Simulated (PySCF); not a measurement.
# C6H10FNSi2: what the fields show

```xyz
20

N    -2.3294   -2.0347    1.2998
C    -2.0373   -1.3444    0.4344
C    -1.6199   -0.4857   -0.6305
Si   -0.0193   -1.1951   -1.4497
C     1.1126    0.1281   -0.6653
Si    2.8163   -0.4423   -0.0308
C     0.2520    0.7529    0.4480
C    -1.1549    0.8263   -0.0582
C    -1.8716    1.9360   -0.0812
F    -3.1200    1.9768   -0.5937
H    -2.4605   -0.3492   -1.3129
H    -0.1273   -1.0999   -2.9060
H     0.2229   -2.5654   -1.0057
H     1.2829    0.9007   -1.4226
H     2.6239   -1.4817    0.9799
H     3.5775   -0.9569   -1.1692
H     3.5129    0.7034    0.5607
H     0.6227    1.7358    0.7426
H     0.2690    0.1082    1.3323
H    -1.5578    2.8978    0.2958
```

Geometry: GFN2-xTB.

The calculation used PySCF 2.14.0, PBE0/pcSseg-1, SCF density, gas phase, non-relativistic.

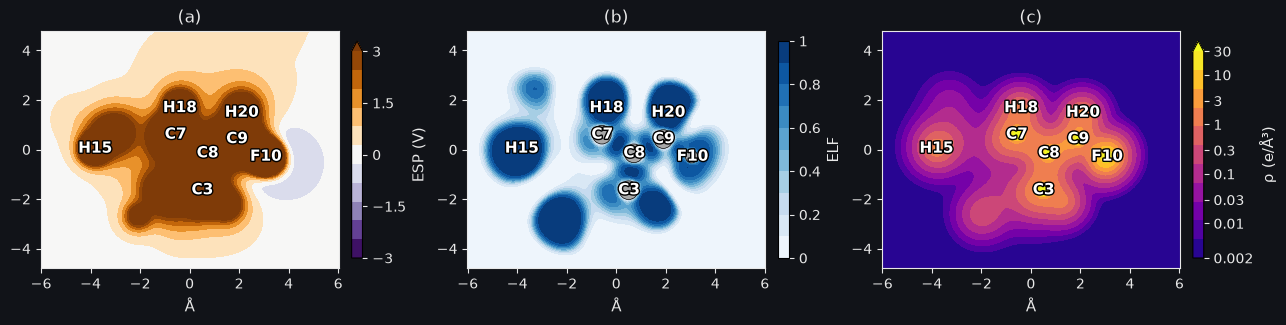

Figure 1. (a) electrostatic potential; (b) ELF; (c) electron density on the plane of atoms F10, C9 and H20. Grey discs cover the atomic cores in the ELF map.

Question: Describe what can be read from this map.

Answer: Atoms in the plane: C, F and H. C–C (1.32 Å): the density is about 2.4 e/Å³ at the midpoint; the ELF peaks at about 0.90 between the atoms; a short, multiple covalent bond. C–F (1.35 Å): the density is about 2.2 e/Å³ at the midpoint, with its minimum of 1.7 e/Å³ about 0.5 Å from C; the ELF peaks at about 0.85 between the atoms (a shared but strongly polarised pair). C–H (1.08 Å): ρ is about 2.1 e/Å³ halfway; the ELF climbs to about 1 towards the hydrogen, as it does in any bond to H; a covalent bond by its length. C–C (1.50 Å): the density is about 1.7 e/Å³ at the midpoint; the ELF peaks at about 0.95 between the atoms: a shared electron pair. The ELF also peaks beside F10, away from the bonds: lone-pair regions. In this plane, outside the dense part of the molecule, the potential is most negative (−0.6 V) near F10.

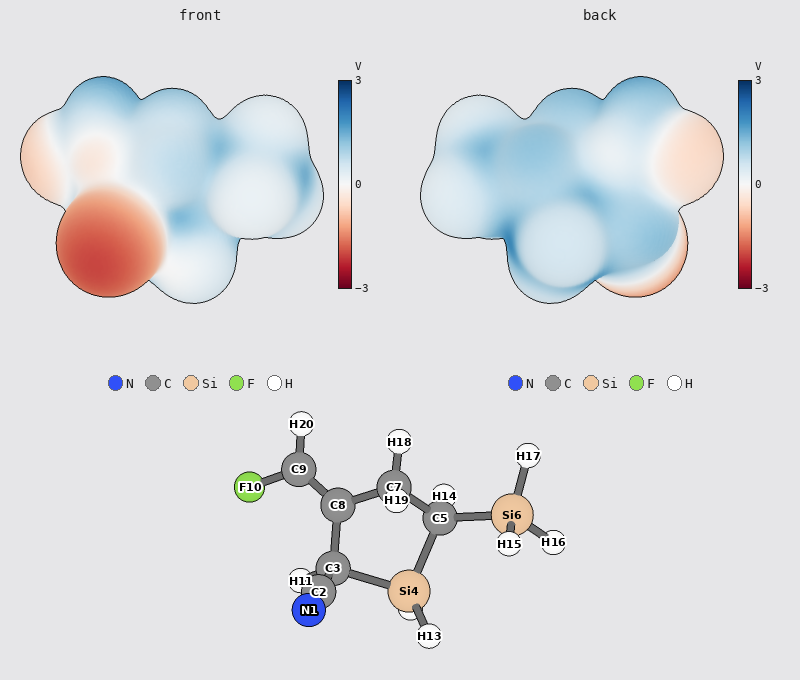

Figure 2. The electrostatic potential painted on the density surface at 0.002 e/bohr³, seen from the front and from behind; red is negative and blue positive. The bare structure is drawn below in the same view.

Question: Describe the electrostatic potential map.

Answer: The most negative region (about −2.0 V) lies over N1, the most positive (about +1.6 V) over Si4. N1 is a likely acceptor of a hydrogen bond.

Question: What dipole moment does the calculation give?

Answer: Its dipole moment is 4.66 D.

Run time: the PBE0/pcSseg-1 NMR shielding run behind this (20 atoms in its input) needed 2 min on one thread of Arm Neoverse N1, with a peak memory of 1.1 GiB. The host was shared with other jobs, which can slow a run.
